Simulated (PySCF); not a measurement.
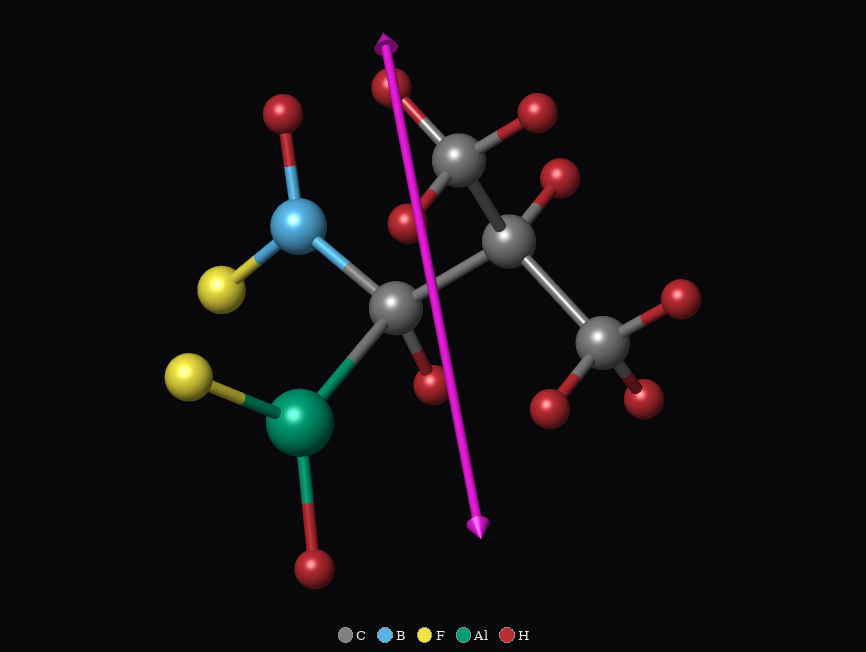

The double arrow shows the direction of the transition dipole to excited singlet state 3 (its length means nothing). The geometry was computed by an optimisation with GFN2-xTB. No frequency run is at hand to confirm it as a minimum. Method: TDDFT CAM-B3LYP/def2-SVPD, vertical, gas phase, core orbitals frozen in the response (PySCF 2.14.0).

> Where does the transition lie, and how strong is it?

6.82 eV (182 nm), oscillator strength 0.083, of mixed character, with the largest part HOMO−1 → LUMO (weight 0.49); transition dipole 1.79 D.

The geometry is semi-empirical. Around Al, B such bond lengths and angles can be off by a tenth of an ångström or more and by several degrees, and values that hang on the shape move with them.

The TDDFT CAM-B3LYP/def2-SVPD run behind this (18 atoms in its input) took 2.2 min of wall time on one thread of Arm Neoverse N1, with a peak memory of 1.2 GiB. The host was shared with other jobs, which can slow a run.
